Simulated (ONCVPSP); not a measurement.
**Pseudopotential generation for Ag: ONCV, PBEsol**

Do these settings give a usable potential? It is generated, then checked for transferability, scattering, ghosts and hardness.

Program: ONCVPSP 4.0.1. Reference atom: PBEsol, scalar-relativistic, spherical and spin-unpolarised. All values are calculated.

### Step 1. Settings

Typed settings, in words:

* element: silver (Ag, Z = 47)
* type: optimised norm-conserving Vanderbilt (ONCV)
* frozen core: [Ar] 3d10
* valence charge: 19
* reference configuration: 4s2 4p6 4d10 5s1
* partial waves: 4s+5s: rc 1.50 bohr, ncon 4, nbas 8, qcut 9.9 1/bohr, 2 projectors; 4p: rc 1.70 bohr, ncon 3, nbas 7, qcut 7 1/bohr, 3 projectors, debl 2.8 Ha; 4d: rc 1.10 bohr, ncon 4, nbas 9, qcut 7.8 1/bohr, 2 projectors, debl 2.7 Ha
* local potential: polynomial inside 1.05 bohr (lpopt 1, dvloc0 0 Ha)
* core correction: not asked for

The nodes and maxima of the atom's own shells, from an earlier all-electron run, set the scale for the radii.

All-electron outer shells of the reference configuration (PBEsol, scalar-relativistic, ld1.x):

| shell | level (eV) | outermost node (bohr) | outermost maximum (bohr) |
| --- | --- | --- | --- |
| 3d | -358.49 | – | 0.27 |
| 4s | -94.97 | 0.44 | 0.82 |
| 4p | -58.51 | 0.44 | 0.87 |
| 4d | -7.45 | 0.43 | 1.04 |
| 5s | -4.42 | 1.11 | 2.49 |
| 5p | -0.67 | 1.25 | 3.76 |

### Step 2. Generating the potential

Ag.dat reads:

```
# ATOM AND REFERENCE CONFIGURATION
# atsym  z   nc   nv     iexc    psfile
  Ag 47.00    6    4  -116133      upf
#
#   n    l    f
    1    0    2.00
    2    0    2.00
    2    1    6.00
    3    0    2.00
    3    1    6.00
    3    2   10.00
    4    0    2.00
    4    1    6.00
    4    2   10.00
    5    0    1.00
#
# PSEUDOPOTENTIAL AND OPTIMIZATION
# lmax
    2
#
#   l,   rc,      ep,       ncon, nbas, qcut
    0    1.50    0.00    4    8    9.90
    1    1.70    0.00    3    7    7.00
    2    1.10    0.00    4    9    7.80
#
# LOCAL POTENTIAL
# lloc, lpopt,  rc(5),   dvloc0
    4    1    1.05    0.00
#
# VANDERBILT-KLEINMAN-BYLANDER PROJECTORs
# l, nproj, debl
    0    2    3.30
    1    3    2.80
    2    2    2.70
#
# MODEL CORE CHARGE
# icmod, fcfact, rcfact
    0    0.00    0.00
#
# LOG DERIVATIVE ANALYSIS
# epsh1, epsh2, depsh
   -5.00    5.00    0.04
#
# OUTPUT GRID
# rlmax, drl
    6.00    0.01
#
# TEST CONFIGURATIONS
# ncnf
    4
# nvcnf
#   n    l    f
    4
    4    0    2.00
    4    1    6.00
    4    2   10.00
    5    0    0.00
#
    4
    4    0    2.00
    4    1    6.00
    4    2    9.00
    5    0    0.00
#
    4
    4    0    2.00
    4    1    6.00
    4    2    8.00
    5    0    0.00
#
    4
    4    0    2.00
    4    1    5.00
    4    2   10.00
    5    0    1.00
#
```

Launch:

```
$ oncvpsp.x < Ag.dat > Ag.out
```

Output in Ag.out (without the consistency checks and plot data):

```text
ONCVPSP  (Optimized Norm-Conservinng Vanderbilt PSeudopotential)
scalar-relativistic version 4.0.1

#   n    l    f        energy (Ha)
    1    0    2.00    -9.3035701E+02
    2    0    2.00    -1.3699048E+02
    2    1    6.00    -1.2289883E+02
    3    0    2.00    -2.5104840E+01
    3    1    6.00    -2.0477290E+01
    3    2   10.00    -1.3174361E+01
    4    0    2.00    -3.4900353E+00
    4    1    6.00    -2.1503360E+00
    4    2   10.00    -2.7389483E-01
    5    0    1.00    -1.6247501E-01

Reference configufation results
  iterations    30
  all-electron total energy (Ha)   -5.31350355D+03

Begin loop to  construct optimized pseudo wave functions
and semi-local pseudopoentials for all angular momenta

Calculating optimized projector #   1

 for l=   0

    Fraction of norm inside rc  0.955414
    Optimizing pswf for qcut=   9.91 a_B^-1,  ecut=  49.11 Ha
    Residual kinetic energy error=  5.72D-08 Ha

    Energy error per electron        Cutoff
         Ha          eV             Ha
         0.01000     0.27211       23.60
         0.00100     0.02721       30.46
         0.00010     0.00272       36.11
         0.00001     0.00027       40.60

Calculating optimized projector #   2

 for l=   0

    Fraction of norm inside rc  0.047324
    Optimizing pswf for qcut=   9.91 a_B^-1,  ecut=  49.11 Ha
    Residual kinetic energy error=  3.99D-08 Ha

    Energy error per electron        Cutoff
         Ha          eV             Ha
         0.01000     0.27211       17.24
         0.00100     0.02721       26.67
         0.00010     0.00272       33.73
         0.00001     0.00027       39.38

   Wellstate for l =  1  n =  6
     eigenvalue =   0.6497
     asymptotic potential =   1.1497
     half-point radius =  5.6985

   Wellstate for l =  1  n =  7
     eigenvalue =   3.4497
     asymptotic potential =   3.9497
     half-point radius =  3.5577

Calculating optimized projector #   1

 for l=   1

    Fraction of norm inside rc  0.954502
    Optimizing pswf for qcut=   6.99 a_B^-1,  ecut=  24.46 Ha
    Residual kinetic energy error=  5.16D-06 Ha

    Energy error per electron        Cutoff
         Ha          eV             Ha
         0.01000     0.27211       14.75
         0.00100     0.02721       18.33
         0.00010     0.00272       21.23
         0.00001     0.00027       23.72

Calculating optimized projector #   2

 for l=   1

    Fraction of norm inside rc  0.052962
    Optimizing pswf for qcut=   6.99 a_B^-1,  ecut=  24.46 Ha
    Residual kinetic energy error=  9.50D-07 Ha

    Energy error per electron        Cutoff
         Ha          eV             Ha
         0.01000     0.27211       11.22
         0.00100     0.02721       15.68
         0.00010     0.00272       19.06
         0.00001     0.00027       21.90

Calculating optimized projector #   3

 for l=   1

    Fraction of norm inside rc  0.109438
    Optimizing pswf for qcut=   6.99 a_B^-1,  ecut=  24.46 Ha
    Residual kinetic energy error=  9.02D-06 Ha

    Energy error per electron        Cutoff
         Ha          eV             Ha
         0.01000     0.27211       14.15
         0.00100     0.02721       18.18
         0.00010     0.00272       21.14
         0.00001     0.00027       24.32

   Wellstate for l =  2  n =  6
     eigenvalue =   2.4261
     asymptotic potential =   2.9261
     half-point radius =  3.4398

Calculating optimized projector #   1

 for l=   2

    Fraction of norm inside rc  0.369879
    Optimizing pswf for qcut=   7.81 a_B^-1,  ecut=  30.46 Ha
    Residual kinetic energy error=  2.46D-03 Ha

    Energy error per electron        Cutoff
         Ha          eV             Ha
         0.01000     0.27211       25.61
         0.00100     0.02721       35.10
         0.00010     0.00272      208.21
         0.00001     0.00027      256.00

Calculating optimized projector #   2

 for l=   2

    Fraction of norm inside rc  0.066451
    Optimizing pswf for qcut=   7.81 a_B^-1,  ecut=  30.46 Ha
    Residual kinetic energy error=  1.80D-03 Ha

    Energy error per electron        Cutoff
         Ha          eV             Ha
         0.01000     0.27211       24.29
         0.00100     0.02721       32.34
         0.00010     0.00272       43.79
         0.00001     0.00027      103.22

Construct Vanderbilt / Kleinmman-Bylander projectors

B matrix Hermiticity error, ll=   0
   1   2    3.9091E-04

  Orthonormal projector coefficients  1.3597E+01  1.8859E+00

B matrix Hermiticity error, ll=   1
   1   2   -2.7215E-04
   1   3    6.7589E-04
   2   3    1.2082E-04

  Orthonormal projector coefficients  6.9987E+00  1.6516E+00  1.5971E-01

B matrix Hermiticity error, ll=   2
   1   2   -3.0755E-04

  Orthonormal projector coefficients  5.5149E+00  1.0874E+00

Pseudoatom total energy -147.055407

Diagnostic tests using Vanderbilt-Kleinman-Bylander pseudopotentials
  1 or more projectors used as specified by nproj input data

   l    rcore       rmatch      e in        delta e   norm test  slope test

   0   1.5089259   1.5547402  -3.4900353   0.0000057   1.0002239   1.0002087
   0   1.5089259   1.5547402  -0.1624750   0.0000045   1.0000440   1.0000342

   1   1.7006993   1.7523362  -2.1503360  -0.0000040   1.0001857   1.0001803
   1   1.7006993   1.7523362   0.6496640   0.0000622   1.0002459   1.0002459
   1   1.7006993   1.7523362   3.4496640   0.0000761   1.0003266   1.0003266

   2   1.1055361   1.1391025  -0.2738948   0.0000320   1.0001331   1.0002289
   2   1.1055361   1.1391025   2.4261052   0.0000538   1.0004128   1.0004128

 Testing for bound ghosts
   n   l    E NL Schr. Eq   E Basis Diag.   E Cutoff

   1   0       -3.490030       -3.490029    116.21
   2   0       -0.162471       -0.074651    116.21

   2   1       -2.150340       -2.150330    105.36

   3   2       -0.273863       -0.243801    361.77

 Testing for highly-localized positive-energy ghosts
       l    <radius>/rc     E Basis Diag.   E Cutoff

       0        0.979060       13.452041    116.21  WARNING - GHOST(+)

Test configuration 0

   n   l     f        eae           eps        diff
   1   0  2.0000 -930.35701219
   2   0  2.0000 -136.99047868
   2   1  6.0000 -122.89883150
   3   0  2.0000  -25.10483980
   3   1  6.0000  -20.47729013
   3   2 10.0000  -13.17436085
   4   0  2.0000   -3.49003526   -3.49002953    5.73D-06
   4   1  6.0000   -2.15033603   -2.15034000   -3.97D-06
   4   2 10.0000   -0.27389483   -0.27386284    3.20D-05
   5   0  1.0000   -0.16247501   -0.16247052    4.49D-06

    Total energies and differences
      AE_ref= -5.31350355D+03  AE_tst= -5.31350355D+03  dif=  0.00D+00
      PS_ref= -1.47055407D+02  PS_tst= -1.47055407D+02  dif= -5.68D-14
      PSP excitation error=  5.68D-14

Test configuration 1

   n   l     f        eae           eps        diff
   1   0  2.0000 -930.65753480
   2   0  2.0000 -137.28676295
   2   1  6.0000 -123.19535569
   3   0  2.0000  -25.40264045
   3   1  6.0000  -20.77507942
   3   2 10.0000  -13.47176177
   4   0  2.0000   -3.79194555   -3.79221051   -2.65D-04
   4   1  6.0000   -2.45351131   -2.45365993   -1.49D-04
   4   2 10.0000   -0.57486795   -0.57482583    4.21D-05

    Total energies and differences
      AE_ref= -5.31350355D+03  AE_tst= -5.31321889D+03  dif=  2.85D-01
      PS_ref= -1.47055407D+02  PS_tst= -1.46770693D+02  dif=  2.85D-01
      PSP excitation error= -5.17D-05

Test configuration 2

   n   l     f        eae           eps        diff
   1   0  2.0000 -931.19350190
   2   0  2.0000 -137.82685710
   2   1  6.0000 -123.73515024
   3   0  2.0000  -25.94045598
   3   1  6.0000  -21.31289659
   3   2 10.0000  -14.01008475
   4   0  2.0000   -4.31787903   -4.31793454   -5.55D-05
   4   1  6.0000   -2.97330117   -2.97335352   -5.24D-05
   4   2  9.0000   -1.06154441   -1.06150759    3.68D-05

    Total energies and differences
      AE_ref= -5.31350355D+03  AE_tst= -5.31240622D+03  dif=  1.10D+00
      PS_ref= -1.47055407D+02  PS_tst= -1.45957993D+02  dif=  1.10D+00
      PSP excitation error= -8.66D-05

Test configuration 3

   n   l     f        eae           eps        diff
   1   0  2.0000 -931.80879764
   2   0  2.0000 -138.44799173
   2   1  6.0000 -124.35596590
   3   0  2.0000  -26.55550157
   3   1  6.0000  -21.92794732
   3   2 10.0000  -14.62617065
   4   0  2.0000   -4.90926016   -4.90908879    1.71D-04
   4   1  6.0000   -3.55577982   -3.55568506    9.48D-05
   4   2  8.0000   -1.60685933   -1.60664381    2.16D-04

    Total energies and differences
      AE_ref= -5.31350355D+03  AE_tst= -5.31107655D+03  dif=  2.43D+00
      PS_ref= -1.47055407D+02  PS_tst= -1.44628275D+02  dif=  2.43D+00
      PSP excitation error= -1.38D-04

Test configuration 4

   n   l     f        eae           eps        diff
   1   0  2.0000 -930.97506803
   2   0  2.0000 -137.56548635
   2   1  6.0000 -123.47808000
   3   0  2.0000  -25.67286834
   3   1  6.0000  -21.04547379
   3   2 10.0000  -13.74085949
   4   0  2.0000   -4.01069853   -4.01499289   -4.29D-03
   4   1  5.0000   -2.66027240   -2.66285247   -2.58D-03
   4   2 10.0000   -0.73932567   -0.73918576    1.40D-04
   5   0  1.0000   -0.47414606   -0.47430384   -1.58D-04

    Total energies and differences
      AE_ref= -5.31350355D+03  AE_tst= -5.31110771D+03  dif=  2.40D+00
      PS_ref= -1.47055407D+02  PS_tst= -1.44656892D+02  dif=  2.40D+00
      PSP excitation error= -2.68D-03
```

Wall time 4.4 s (1 thread of AMD EPYC 9R45, shared host).

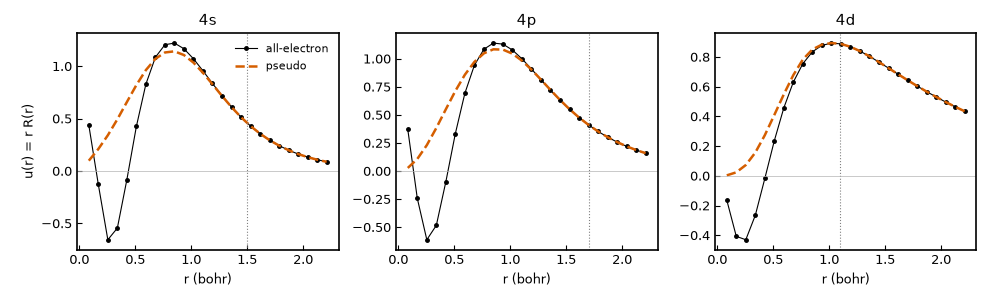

All-electron and pseudo partial waves (4s, 4p, 4d), with the matching radii dotted. The curves join 26 sampled radii, too few to resolve the innermost nodes.

### Step 3. The configuration tests of the same run

The tests as a table, with energies relative to 4s2 4p6 4d10 5s1.

| valence configuration | charge | ΔE all-electron (eV) | error AE − PS (meV) |
| --- | --- | --- | --- |
| 4s2 4p6 4d10 5s0 | +1 | 7.746 | -1.4 |
| 4s2 4p6 4d9 5s0 | +2 | 29.860 | -2.4 |
| 4s2 4p6 4d8 5s0 | +3 | 66.042 | -3.8 |
| 4s2 4p5 4d10 5s1 | +1 | 65.194 | -73 |

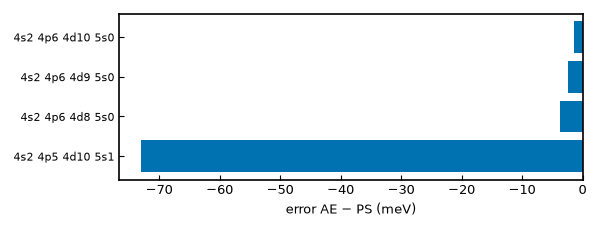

Error of the potential in each test configuration.

### Step 4. Does it scatter like the atom?

Taken from the files of the generation run. The phase is arctan(r·R′/R) of the radial function R, unwrapped, with energies in Ha. A pole is an energy at which the radial function vanishes at the test radius. The pseudo phase is shifted by a multiple of π to meet the all-electron one at the reference energy. Levels narrower than the energy grid can be missing from the poles. The last column is the largest difference on the grid between −0.5 and +0.5 Ha.

| channel | radius (bohr) | reference (Ha) | poles AE | poles PS | window around the reference with phases within 0.05 rad (Ha) | largest difference near zero (rad) |
| --- | --- | --- | --- | --- | --- | --- |
| s | 1.53 | -0.16 | -3.02 | -3.02 | the whole range | 0.000 |
| p | 1.72 | -2.15 | -1.82 | -1.82 | the whole range | 0.000 |
| d | 1.12 | -0.27 | 4.44 | 4.43 | the whole range | 0.000 |

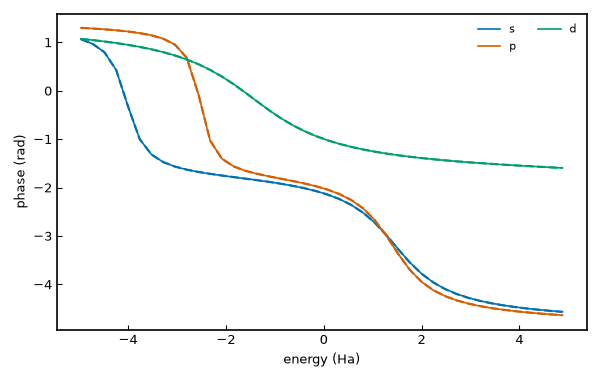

Phases by channel: all-electron solid, pseudo dashed.

### Step 5. Convergence and ghost test

From the same output: the cutoffs (Ha) at which the residual kinetic energy of the hardest occupied pseudo-wave falls to 1 and 0.1 mHa per electron are 35 Ha and 208 Ha.

The program's own ghost test: no bound ghost flagged; GHOST(+) flagged for s at 366.0 eV.

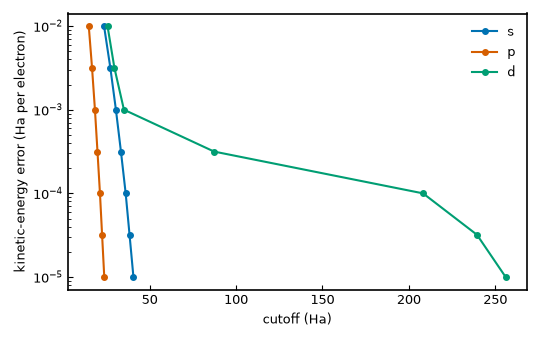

Convergence profile of the first projector's wave in each channel.

### Step 6. What came out

| quantity | value |
| --- | --- |
| cutoffs for 1 and 0.1 mHa per electron, occupied waves | 35 Ha and 208 Ha |
| bound ghosts | none found |
| GHOST(+) flags | s at 366 eV |
| largest test error (AE − PS) | -73 meV, for 4s2 4p5 4d10 5s1 |
| largest phase difference near zero energy, channels read | 0.000 rad |

**Reading.** The worst unpolarised test, 4s2 4p5 4d10 5s1, is off by 73 meV on 65.2 eV; by total energies transferability rates as fair. That test lies far up in energy; among those under 40 eV, nearer to bonding, the largest error is 2.4 meV. It counts as hard, with 35 Ha needed at the looser tolerance. The tighter tolerance needs 208 Ha, and converged work needs a cutoff nearer that. At the looser tolerance the 4d wave is the slowest; 4s needs 30 Ha. It is free of bound ghosts as far as tested. Near zero energy the phases of the channels with partial waves agree within 0.001 rad. The program also flags highly localised states, GHOST(+) (s).
